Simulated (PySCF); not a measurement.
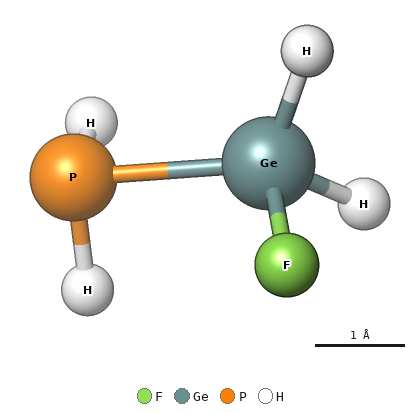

Fig. 1: The input geometry (ball-and-stick view, seen at a tilt). Sticks mark near contacts.

## GePH₄F: geometry relaxation

- system: GePH₄F, SMILES [F][GeH2][PH2]
- method: PBE0-D3(BJ)/def2-SVP geometry optimisation, gas phase (PySCF 2.14.0)

### The program's output
```
step   0  E = -2519.69316440  max force = 0.020396
step   1  E = -2519.69699361  max force = 0.014735
step   2  E = -2519.69846964  max force = 0.000779
step   3  E = -2519.69849689  max force = 0.000277
step   4  E = -2519.69852396  max force = 0.000690
step   5  E = -2519.69856343  max force = 0.001274
step   6  E = -2519.69859684  max force = 0.001530
step   7  E = -2519.69863104  max force = 0.001042
step   8  E = -2519.69866839  max force = 0.000282
step   9  E = -2519.69867523  max force = 0.000252
optimisation converged
```

### Trajectory as extended XYZ (Å, eV, eV/Å), 10 frames, from step=0 to step=9
```
7
Properties=species:S:1:pos:R:3:forces:R:3 step=0 energy=-68564.34335
F    -1.3906    1.5207   -0.1046   -0.0536   0.7758  -0.0372
Ge   -0.7554   -0.0806    0.0695   -0.3797   0.3294  -0.0962
P     1.4567    0.2165    0.5622   -0.0669   0.4991   1.0488
H    -1.1768   -0.6759   -1.2493    0.1506  -0.5124  -0.5596
H    -1.6370   -0.6161    1.1690   -0.0254  -0.4765   0.5844
H     1.7850   -1.0861    0.2145    0.2545  -0.9591  -0.1590
H     1.7520    0.6923   -0.7112    0.1204   0.3437  -0.7812
7
Properties=species:S:1:pos:R:3:forces:R:3 step=1 energy=-68564.44755
F    -1.3080    1.6868   -0.1720    0.1881  -0.7577   0.0653
Ge   -0.6843    0.0380    0.0018   -0.1709  -0.0507  -0.1150
P     1.5582    0.2497    0.5609    0.1212   0.0159  -0.2260
H    -0.9147   -0.7184   -1.3533   -0.0517   0.3610   0.3572
H    -1.4349   -0.6792    1.1700    0.0558   0.3102  -0.2991
H     1.8515   -1.1191    0.2154   -0.1349   0.1936   0.0379
H     1.8926    0.7346   -0.7514   -0.0076  -0.0723   0.1797
7
Properties=species:S:1:pos:R:3:forces:R:3 step=2 energy=-68564.48771
F    -1.2995    1.6266   -0.1707   -0.0236  -0.0033  -0.0020
Ge   -0.6675    0.0077    0.0041    0.0219   0.0401  -0.0069
P     1.5712    0.2635    0.5572   -0.0274  -0.0217  -0.0265
H    -0.9428   -0.6906   -1.3398    0.0160   0.0003  -0.0112
H    -1.4535   -0.6498    1.1515    0.0105  -0.0046   0.0194
H     1.8422   -1.1012    0.2180    0.0160   0.0075   0.0190
H     1.9105    0.7361   -0.7488   -0.0134  -0.0184   0.0083
7
Properties=species:S:1:pos:R:3:forces:R:3 step=3 energy=-68564.48845
F    -1.3088    1.6259   -0.1709   -0.0116  -0.0044  -0.0011
Ge   -0.6674    0.0106    0.0025    0.0036   0.0033   0.0032
P     1.5693    0.2661    0.5559   -0.0047   0.0067  -0.0107
H    -0.9372   -0.6885   -1.3422    0.0069   0.0037  -0.0085
H    -1.4476   -0.6511    1.1520    0.0040  -0.0015   0.0078
H     1.8462   -1.0997    0.2274   -0.0022   0.0008   0.0142
H     1.9059    0.7292   -0.7532    0.0041  -0.0087  -0.0048
7
Properties=species:S:1:pos:R:3:forces:R:3 step=4 energy=-68564.48919
F    -1.3265    1.6209   -0.1714   -0.0007   0.0020   0.0003
Ge   -0.6672    0.0129    0.0001   -0.0117  -0.0268   0.0067
P     1.5673    0.2763    0.5520    0.0158   0.0355   0.0032
H    -0.9285   -0.6863   -1.3464   -0.0035   0.0030  -0.0002
H    -1.4376   -0.6553    1.1531    0.0009  -0.0022  -0.0070
H     1.8475   -1.0939    0.2476   -0.0141  -0.0075   0.0092
H     1.9055    0.7178   -0.7636    0.0133  -0.0040  -0.0121
7
Properties=species:S:1:pos:R:3:forces:R:3 step=5 energy=-68564.49026
F    -1.3644    1.6076   -0.1718    0.0153   0.0116   0.0031
Ge   -0.6665    0.0155   -0.0050   -0.0215  -0.0513   0.0074
P     1.5644    0.3048    0.5417    0.0330   0.0655   0.0165
H    -0.9133   -0.6838   -1.3544   -0.0178  -0.0018   0.0102
H    -1.4154   -0.6676    1.1537   -0.0050  -0.0078  -0.0226
H     1.8457   -1.0765    0.2955   -0.0228  -0.0147   0.0042
H     1.9100    0.6926   -0.7883    0.0189  -0.0016  -0.0189
7
Properties=species:S:1:pos:R:3:forces:R:3 step=6 energy=-68564.49117
F    -1.4201    1.5841   -0.1705    0.0340   0.0192   0.0069
Ge   -0.6652    0.0172   -0.0139   -0.0215  -0.0563   0.0054
P     1.5607    0.3559    0.5214    0.0337   0.0787   0.0217
H    -0.8961   -0.6826   -1.3658   -0.0293  -0.0090   0.0186
H    -1.3792   -0.6904    1.1522   -0.0118  -0.0141  -0.0329
H     1.8398   -1.0402    0.3768   -0.0210  -0.0164   0.0010
H     1.9206    0.6485   -0.8289    0.0159  -0.0020  -0.0208
7
Properties=species:S:1:pos:R:3:forces:R:3 step=7 energy=-68564.49210
F    -1.4511    1.5682   -0.1670    0.0336   0.0159   0.0061
Ge   -0.6640    0.0158   -0.0206   -0.0114  -0.0335   0.0029
P     1.5586    0.3967    0.5029    0.0137   0.0536   0.0129
H    -0.8924   -0.6845   -1.3725   -0.0248  -0.0104   0.0177
H    -1.3548   -0.7095    1.1483   -0.0118  -0.0132  -0.0269
H     1.8349   -1.0065    0.4395   -0.0068  -0.0086   0.0008
H     1.9293    0.6123   -0.8592    0.0075  -0.0037  -0.0135
7
Properties=species:S:1:pos:R:3:forces:R:3 step=8 energy=-68564.49312
F    -1.4598    1.5605   -0.1617    0.0128   0.0060   0.0013
Ge   -0.6632    0.0119   -0.0253    0.0046   0.0059   0.0006
P     1.5573    0.4290    0.4861   -0.0145  -0.0006  -0.0050
H    -0.9013   -0.6895   -1.3746   -0.0068  -0.0062   0.0057
H    -1.3425   -0.7258    1.1420   -0.0049  -0.0053  -0.0058
H     1.8349   -0.9759    0.4882    0.0114   0.0042   0.0028
H     1.9350    0.5823   -0.8833   -0.0027  -0.0039   0.0004
7
Properties=species:S:1:pos:R:3:forces:R:3 step=9 energy=-68564.49331
F    -1.4531    1.5632   -0.1605    0.0027   0.0017  -0.0008
Ge   -0.6636    0.0107   -0.0253    0.0059   0.0089   0.0003
P     1.5567    0.4318    0.4833   -0.0130  -0.0115  -0.0080
H    -0.9078   -0.6914   -1.3732    0.0002  -0.0023   0.0001
H    -1.3457   -0.7271    1.1402   -0.0009   0.0001   0.0024
H     1.8402   -0.9719    0.4943    0.0087   0.0051   0.0034
H     1.9338    0.5772   -0.8873   -0.0037  -0.0020   0.0027
```

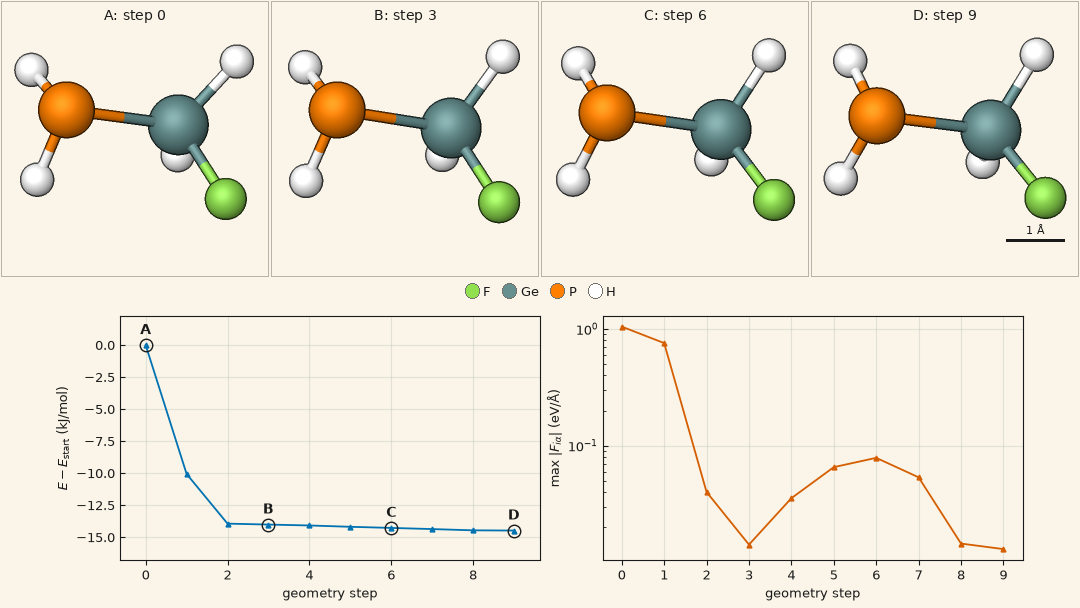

Fig. 2: Frames of the relaxation (ball-and-stick view, seen at a tilt) above the curves, on which the letters mark them (steps are counted from 0).

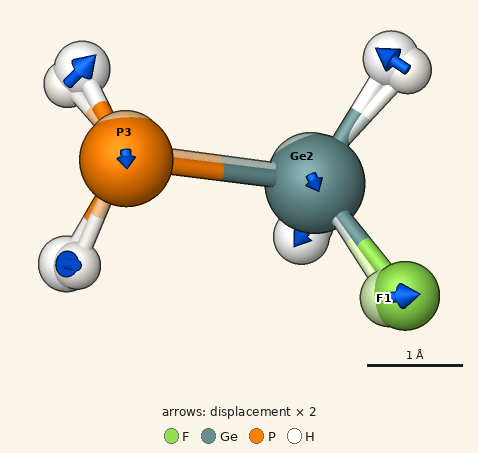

Fig. 3: Start (faint) and end (solid) with the displacements as blue arrows, magnified 2 times (ball-and-stick view, seen at a tilt). The two geometries are laid on each other by the best rigid fit. After 9 geometry steps the energy has fallen by 14.5 kJ/mol. The largest force component goes from 1 to 0.013 eV/Å. The atom that moves furthest after the best rigid fit is H6 (0.24 Å). By element the largest moves are H 0.24 Å, F 0.19 Å, P 0.11 Å, Ge 0.10 Å. Among the contacts that change: P3–H6 1.388 → 1.432 Å, Ge2–H4 1.507 → 1.539 Å, Ge2–P3 2.286 → 2.316 Å, F1–Ge2 1.731 → 1.747 Å. Among the angles that change: P3–Ge2–H5 117.1° → 110.2°, F1–Ge2–H5 100.8° → 106.5°, P3–Ge2–H4 120.7° → 115.3°. (Atoms are counted from 1 in the order of the input.)

The run was set up as follows.

### Input
```
{"job": {"xc": "PBE0", "basis": "def2-SVP", "d3": "d3bj", "grid": 1, "shake": 0.01, "kind": "geom"}, "charge": 0, "multiplicity": 1}
F     -1.390600     1.520720    -0.104600
Ge    -0.755380    -0.080600     0.069540
P      1.456650     0.216540     0.562200
H     -1.176800    -0.675900    -1.249330
H     -1.636990    -0.616100     1.168980
H      1.785040    -1.086070     0.214460
H      1.752020     0.692310    -0.711180
```

The first line tells a small driver script what to run in PySCF; the rest is the geometry in Å.

Command:
```bash
OMP_NUM_THREADS=1 python <driver script> task.json out
```

### Summary

| quantity | value |
| --- | --- |
| outcome | converged |
| total energy | −2519.698675 hartree |
| dipole moment | 2.54 D |
| point group | C1 |
| hardware | 1 CPU thread, shared host |
| wall time | 20 s |
| peak memory | 0.36 GiB |

Hardware used: one thread of Arm Neoverse V2. The machine was shared with other jobs.
